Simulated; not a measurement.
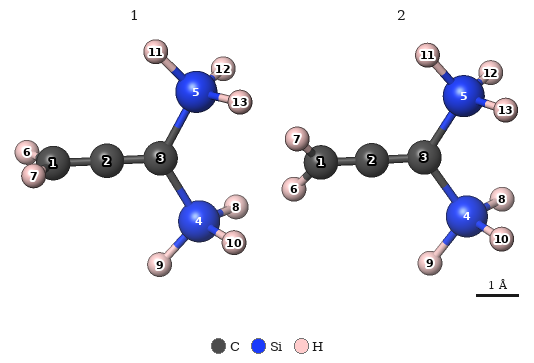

Two geometries of C$_{3}$H$_{8}$Si$_{2}$, drawn at one scale. One is the start of a relaxation, the other its converged end. The picture is a ball-and-stick view, seen at a tilt.

Computed with RKS BHLYP-D4/def2-SVP. Settings: no spin polarisation; force threshold 0.02 eV/Å; at most 50 steps.

### Which of the two is the end point?

Structure 1 is the relaxed one. The run was meant to prepare an end point of a later path (hydrogen shift) calculation, from a guessed geometry; whether the relaxed structure still is that end point isn't judged here. After 7 geometry steps the energy has fallen by 35.6 kcal/mol. The largest force component goes from 5.8 to 0.01 eV/Å. The largest moves after the best rigid fit, 0.91 Å, are those of H6 and H7. By element the largest moves are H 0.91 Å, Si 0.12 Å, C 0.08 Å. Near-neighbour distances that change, for instance: Si4–H9 1.546 → 1.479 Å, C1–C2 1.238 → 1.302 Å, Si4–H10 1.423 → 1.483 Å, C1–H6 1.144 → 1.086 Å. Among the angles between lasting bonds that change: Si4–C3–Si5 114.4° → 122.4°, C3–Si4–H10 115.8° → 109.9°, H8–Si4–H9 104.6° → 109.9°. The run took 25 s on 2 threads of Arm Neoverse V2, on a shared host, peak memory 0.28 GiB.
